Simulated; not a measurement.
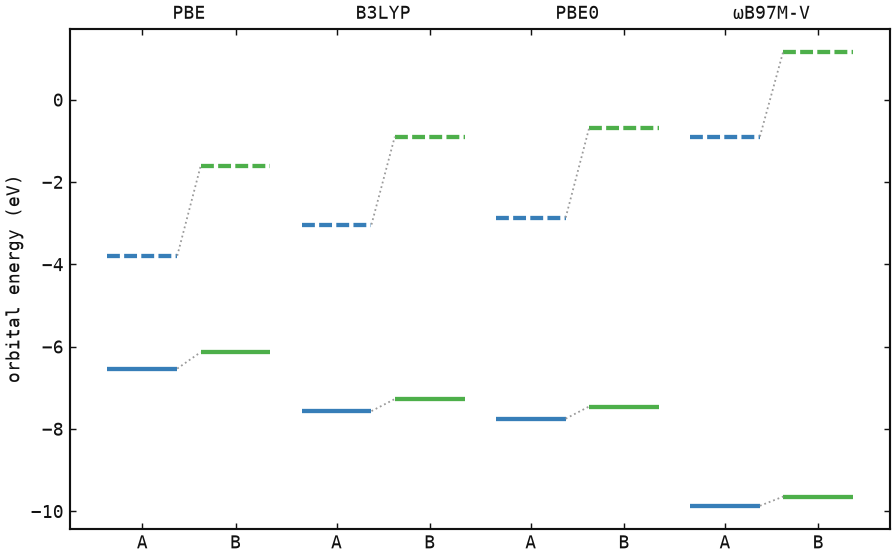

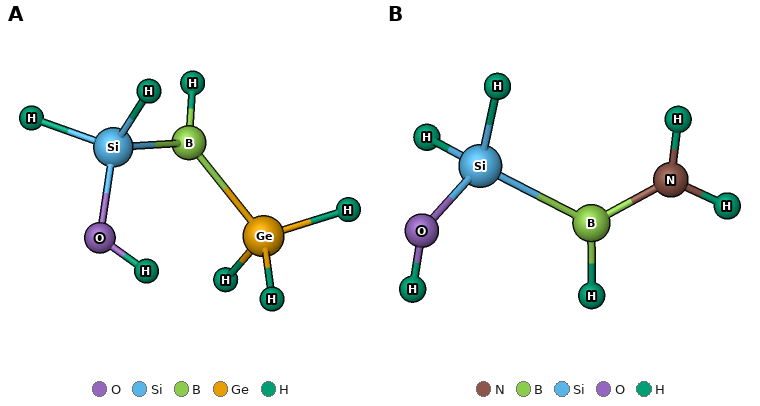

One change: A, BGeSiH₇O (SMILES O[SiH2][BH][GeH3]), becomes B, BSiNH₆O (SMILES NB[SiH2]O). GeH₃ on B is replaced by NH₂. HOMO (solid) and LUMO (dashed) computed in def2-TZVPP at PBE0-D4/def2-TZVP geometries, both minima by their frequencies, gas phase. Empty levels above zero depend strongly on the basis.

What does the change do to HOMO and LUMO?

Answer. PBE: the HOMO rises by 0.40 eV, the LUMO rises by 2.17 eV, and the separation goes from 2.74 to 4.52 eV. B3LYP: the HOMO rises by 0.29 eV, the LUMO rises by 2.14 eV, and the separation goes from 4.53 to 6.38 eV. PBE0: the HOMO rises by 0.29 eV, the LUMO rises by 2.17 eV, and the separation goes from 4.89 to 6.76 eV. ωB97M-V: the HOMO rises by 0.22 eV, the LUMO rises by 2.07 eV, and the separation goes from 8.98 to 10.82 eV.

Do the functionals agree on the effect?

Answer. They agree on the direction for both levels; the HOMO shift lies between 0.22 and 0.40 eV and the LUMO shift between 2.07 and 2.17 eV, while the separations themselves differ by up to 6.3 eV between functionals.

Note: one conformer of each flexible molecule.
